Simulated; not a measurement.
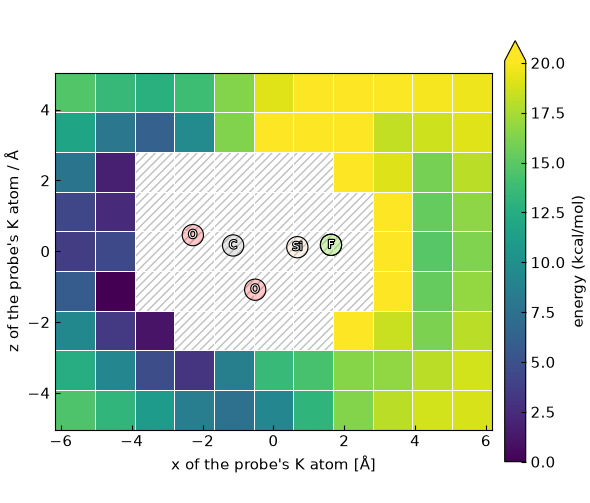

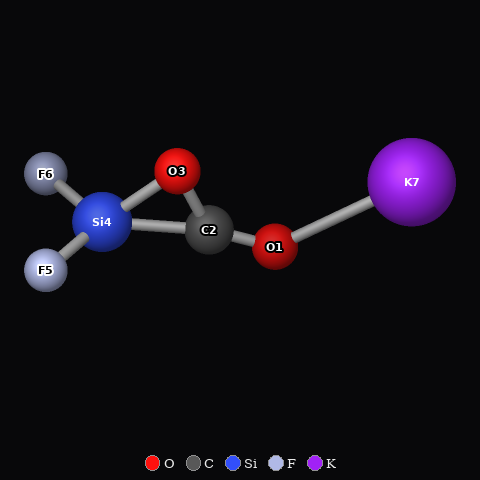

Energy landscape of CF₂O₂Si (SMILES O=C1O[Si]1(F)F) with the probe K+. The probe is moved over the plane through the molecule's long axis and the normal of its main plane. The first coordinate is: x of the probe's K atom; the second: z of the probe's K atom. Nothing is relaxed (molecule and probe rigid). Grid: 11 × 9 points. At 27 points there is no value (left out of the scan, as a rule where atoms come close). Points are written as (first, second). All energies are given in kcal/mol relative to the lowest grid point. Energies and slopes of some neighbouring points disagree (a jump in structure or state, or too coarse a mesh). Computed with RKS PBE0-D4/def2-SVP.

Drawn: one coloured cell a grid point, labelled circles for the molecule's atoms, projected on the plane, one colour for all values above the top of the scale, hatched blanks where no value was computed. The second picture is the structure at the lowest point.

**What does the map say about the system?**

The lowest grid point is at (−4.48 Å, −1.12 Å) [nearest 1 O at 2.71 Å]. The highest grid point, (3.36 Å, 0.00 Å) [nearest 2 F at 2.16 Å], lies 51.0 kcal/mol above the lowest.

Grid values (kcal/mol):

```
z of the probe's K atom ↓, x of the probe's K atom →  −5.60  −4.48  −3.36  −2.24  −1.12  0.00  1.12  2.24  3.36  4.48  5.60
                                                4.48   14.7   13.5   12.8   13.8   16.4  19.1  20.4  20.3  20.0  19.8  19.6
                                                3.36   11.8    8.0    6.1    9.5   16.3  23.8  25.4  22.4  18.2  18.5  19.1
                                                2.24    7.7    1.7      –      –      –     –     –  38.8  19.0  15.9  18.0
                                                1.12    4.3    2.4      –      –      –     –     –     –  31.1  15.3  16.7
                                                0.00    3.5    4.4      –      –      –     –     –     –  51.0  14.8  16.2
                                               −1.12    5.8    0.0      –      –      –     –     –     –  25.1  15.3  16.9
                                               −2.24    9.4    3.4    1.1      –      –     –     –  26.9  18.5  16.1  18.0
                                               −3.36   12.6    9.2    4.7    3.1    8.6  13.5  14.2  16.5  16.7  18.0  18.7
                                               −4.48   14.5   13.1   10.9    8.4    7.4   9.2  13.0  16.3  18.1  18.7  18.9
```

The input of one point:

```yaml
crystal:
  periodic: [false, false, false]
  atoms:
    - { symbol: O, position_ang: [-2.274863, 0.0, 0.454232] }
    - { symbol: C, position_ang: [-1.137676, 0.0, 0.161972] }
    - { symbol: O, position_ang: [-0.514628, -2.0e-06, -1.087015] }
    - { symbol: Si, position_ang: [0.675355, 0.0, 0.112901] }
    - { symbol: F, position_ang: [1.625907, -1.277169, 0.178956] }
    - { symbol: F, position_ang: [1.625905, 1.277171, 0.178955] }
    - { symbol: K, position_ang: [-4.48, 0.0, -1.12] }
total_charge: 1
basis:
  gaussian: { orbitals: def2-SVP }
hamiltonian:
  xc: pbe0
  dispersion: d4
output:
  forces: true
```

Each point was launched as `dft run input.yaml --threads 1 --pin off --max-ram 2560MiB --backend cpu --events-out ev --progress --plain --runs-dir out`. Time for the 72 points that were run: 7.4 min on 1 thread of Arm Neoverse V2, with other jobs on the host.
